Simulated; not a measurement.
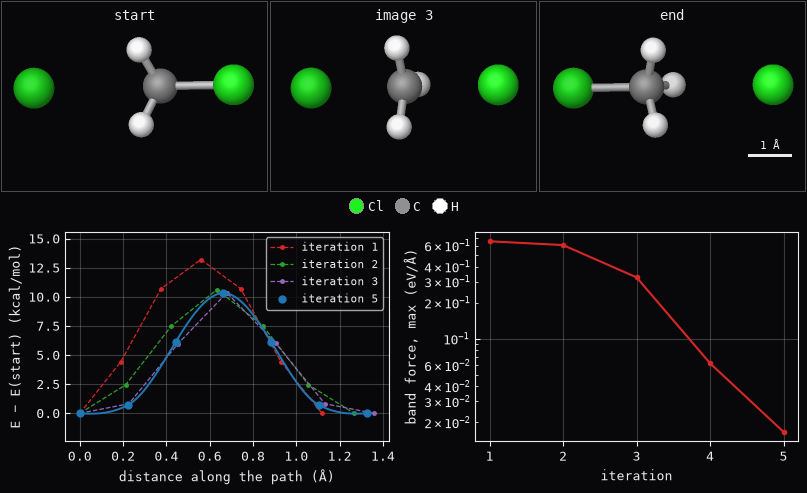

A search for the minimum-energy path of CH3Cl2 (charge −1), made up of CH3Cl and Cl by the nudged elastic band. Images are numbered from 0 (start) to 6 (end). The plot follows the band through its iterations. A ball-and-stick model, seen at a tilt.

All numbers below come from an electronic-structure code, RKS PBE0-D4/def2-SVPD. Run with 5 movable images; climbing image.

**How did the profile develop, and is the result final?**

The run is converged, with reservations. The band converged in 5 iterations. The largest component of the band force went from 0.65 to 0.017 eV/Å. The climbing image converged on the top of the path. Its curvatures weren't checked. The largest force component is 0.29 eV/Å at the start and 0.27 eV/Å at the end; unless such forces sit on atoms held in place, that end is no minimum, and the barrier measured from it can be far off. The first iteration put the highest image at 13.2 kcal/mol. The barrier is about 10.3 kcal/mol in both directions, with image 3 at the top; the ends have the same energy.

Limits of the set-up: the start holds two separate molecules, 3.0 Å apart at their closest, whose relative position is a soft coordinate.

The run took 64 s on 2 threads of Arm Neoverse V2 (shared host).
